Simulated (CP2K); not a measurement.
**C2H7Al (SMILES [CH3][AlH][CH3]) at AM1**

What is the vertical electron affinity of C2H7Al at AM1? 

Program for the calculation: CP2K 2026.2.

2 further runs of the same task are left out: 2 set aside as unsound or not needed.

### 1 The system as given

C2H7Al: 10 atoms, total charge 0, spin state singlet. As SMILES, `[CH3][AlH][CH3]`. The coordinates come from a PBE0-D4/def2-TZVP relaxation.

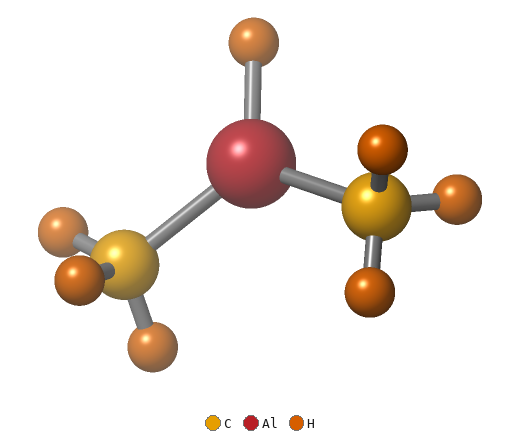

Viewed from a chosen angle; carbon amber, aluminium red, hydrogen orange.

### 2 The energy at AM1

calc.inp

```
&GLOBAL
  PROJECT_NAME calc
  RUN_TYPE ENERGY
  PRINT_LEVEL MEDIUM
&END GLOBAL
&FORCE_EVAL
  METHOD Quickstep
  &DFT
    &QS
      METHOD AM1
      EPS_DEFAULT 1.0E-10
      &SE
        &COULOMB
          CUTOFF [angstrom] 50
          RC_RANGE [angstrom] 0
        &END COULOMB
        &EXCHANGE
          CUTOFF [angstrom] 50
          RC_RANGE [angstrom] 0
        &END EXCHANGE
      &END SE
    &END QS
    &POISSON
      PERIODIC NONE
      POISSON_SOLVER ANALYTIC
    &END POISSON
    &SCF
      SCF_GUESS ATOMIC
      EPS_SCF 1.0E-06
      MAX_SCF 150
      ADDED_MOS 2
      &DIAGONALIZATION
        ALGORITHM STANDARD
      &END DIAGONALIZATION
      &MIXING
        METHOD DIRECT_P_MIXING
        ALPHA 0.4
      &END MIXING
    &END SCF
    &PRINT
      &MOMENTS
        PERIODIC F
        REFERENCE COM
        MAX_MOMENT 1
      &END MOMENTS
      &MO ON
        ENERGIES T
        OCCUPATION_NUMBERS T
        NDIGITS 6
        &EACH
          QS_SCF 0
        &END EACH
        ADD_LAST NUMERIC
      &END MO
      &HIRSHFELD OFF
      &END HIRSHFELD
    &END PRINT
  &END DFT
  &SUBSYS
    &CELL
      ABC 11.8 11.7 11.6
      PERIODIC NONE
    &END CELL
    &COORD
      SCALED T
      C    0.40930085   0.58993162   0.43074138
      Al   0.55471610   0.51285470   0.45202586
      C    0.58921610   0.42988034   0.59393103
      H    0.33854661   0.53092308   0.44471552
      H    0.39930932   0.62795726   0.34535345
      H    0.39902966   0.65831624   0.49450862
      H    0.64869068   0.51772650   0.35333621
      H    0.51846186   0.42723077   0.65464655
      H    0.61447034   0.34168376   0.57536207
      H    0.66145339   0.46903419   0.63831034
    &END COORD
  &END SUBSYS
&END FORCE_EVAL
```

The run is started by

```bash
$ OMP_NUM_THREADS=1 cp2k.psmp -i calc.inp > calc.out 2>&1
```

The program printed:

```text
CP2K| version string:                                       CP2K version 2026.2
[...]
 GLOBAL| Method name                                                        CP2K
[...]
 GLOBAL| Run type                                                         ENERGY
[...]
                             - Atoms:                                         10
[...]
                             - Spherical basis functions:                     19
[...]
 Number of electrons:                                                         18
[...]
     1 P_Mix/Diag. 0.40E+00    0.0     0.81238881        -9.6733530738 -9.67E+00
[...]
    16 DIIS/Diag.  0.50E-07    0.0     0.00000039       -14.7640411114 -1.89E-12
  *** SCF run converged in    16 steps ***
  Core-core repulsion energy [eV]:                            776.88263775967187
  Core Hamiltonian energy [eV]:                              -593.30491380885417
  Two-electron integral energy [eV]:                        -1170.65542781251293
  Electronic energy [eV]:                                   -1178.63262771511063
  Total energy [eV]:                                         -401.74998995543871
  Atomic reference energy [eV]:                               401.91088140606712
  Heat of formation [kcal/mol]:                                 3.71024528692197
[...]
 SE_DIPOLE| Moment [Debye]          0.20783813       0.01880440      -0.29595523
 SE_DIPOLE| Derivative [a.u.]       0.00000000       0.00000000       0.00000000
 ENERGY| Total FORCE_EVAL ( QS ) energy [hartree]            -14.764041111368957
[...]
```

Run time: 0.22 s. Hardware: 1 thread of Arm Neoverse V2, shared host.

### 3 The doublet anion at the same level

mol.inp

```
&GLOBAL
    PROJECT_NAME mol
    RUN_TYPE ENERGY
    PRINT_LEVEL MEDIUM
&END GLOBAL
&FORCE_EVAL
    METHOD QS
    &DFT
        CHARGE -1
        MULTIPLICITY 2
        LSD T
        &QS
            METHOD AM1
            EPS_DEFAULT 1.0E-10
            &SE
                &COULOMB
                    CUTOFF [angstrom] 50
                    RC_RANGE [angstrom] 0
                &END COULOMB
                &EXCHANGE
                    CUTOFF [angstrom] 50
                    RC_RANGE [angstrom] 0
                &END EXCHANGE
            &END SE
        &END QS
        &POISSON
            PERIODIC NONE
            POISSON_SOLVER ANALYTIC
        &END POISSON
        &SCF
            SCF_GUESS ATOMIC
            EPS_SCF 1.0E-06
            MAX_SCF 150
            ADDED_MOS 2
            &DIAGONALIZATION
                ALGORITHM STANDARD
            &END DIAGONALIZATION
            &MIXING
                METHOD DIRECT_P_MIXING
                ALPHA 0.4
            &END MIXING
        &END SCF
        &PRINT
            &MOMENTS
                PERIODIC F
                REFERENCE COM
                MAX_MOMENT 1
            &END MOMENTS
            &MO ON
                ENERGIES T
                OCCUPATION_NUMBERS T
                NDIGITS 6
                &EACH
                    QS_SCF 0
                &END EACH
                ADD_LAST NUMERIC
            &END MO
            &HIRSHFELD OFF
            &END HIRSHFELD
        &END PRINT
    &END DFT
    &SUBSYS
        &CELL
            ABC 11.8 11.7 11.6
            PERIODIC NONE
        &END CELL
        &COORD
            SCALED T
            C    0.40930085   0.58993162   0.43074138
            Al   0.55471610   0.51285470   0.45202586
            C    0.58921610   0.42988034   0.59393103
            H    0.33854661   0.53092308   0.44471552
            H    0.39930932   0.62795726   0.34535345
            H    0.39902966   0.65831624   0.49450862
            H    0.64869068   0.51772650   0.35333621
            H    0.51846186   0.42723077   0.65464655
            H    0.61447034   0.34168376   0.57536207
            H    0.66145339   0.46903419   0.63831034
        &END COORD
    &END SUBSYS
&END FORCE_EVAL
```

The run is started by

```bash
$ OMP_NUM_THREADS=1 cp2k.psmp mol.inp > mol.out
```

The program printed:

```text
CP2K| version string:                                       CP2K version 2026.2
[...]
 GLOBAL| Method name                                                        CP2K
[...]
 GLOBAL| Run type                                                         ENERGY
[...]
                             - Atoms:                                         10
[...]
                             - Spherical basis functions:                     19
[...]
 Number of electrons:                                                         10
[...]
     1 P_Mix/Diag. 0.40E+00    0.0     0.41184637        -9.8055863751 -9.81E+00
[...]
    18 DIIS/Diag.  0.24E-06    0.0     0.00000032       -14.8007084852 -3.92E-12
  *** SCF run converged in    18 steps ***
  Core-core repulsion energy [eV]:                            776.88263775967187
  Core Hamiltonian energy [eV]:                              -599.65427073455623
  Two-electron integral energy [eV]:                        -1159.95225393004284
  Electronic energy [eV]:                                   -1179.63039769957777
  Total energy [eV]:                                         -402.74775993990573
  Atomic reference energy [eV]:                               401.91088140606712
  Heat of formation [kcal/mol]:                               -19.29887898812135
[...]
 SE_DIPOLE| Moment [Debye]          1.39757327       0.06630245      -1.53497240
 SE_DIPOLE| Derivative [a.u.]       0.00000000       0.00000000       0.00000000
 ENERGY| Total FORCE_EVAL ( QS ) energy [hartree]            -14.800708485205096
[...]
```

Wall time 0.24 s (1 thread of Arm Neoverse V2, shared host).

### 4 Outcome

Level: AM1.

| quantity | value |
| --- | --- |
| singlet C2H7Al: total energy | -14.76404 Eh |
| singlet C2H7Al: dipole moment | 0.36 D |
| singlet C2H7Al: HOMO energy | -10.43 eV |
| singlet C2H7Al: LUMO energy | -0.77 eV |
| singlet C2H7Al: HOMO–LUMO gap | 9.66 eV |
| singlet C2H7Al: heat of formation | 3.7 kcal/mol |
| doublet anion: total energy | -14.80071 Eh |
| doublet anion: HOMO energy (highest over α and β) | -1.23 eV |
| doublet anion: LUMO energy (lowest over α and β) | 4.72 eV |
| doublet anion: heat of formation | -19.3 kcal/mol |
| vertical electron affinity (to the doublet anion) | 0.998 eV |

At fixed nuclei the extra electron is bound by 1.00 eV (23.0 kcal/mol). A minimal valence basis can't be trusted even for the sign of an electron affinity.
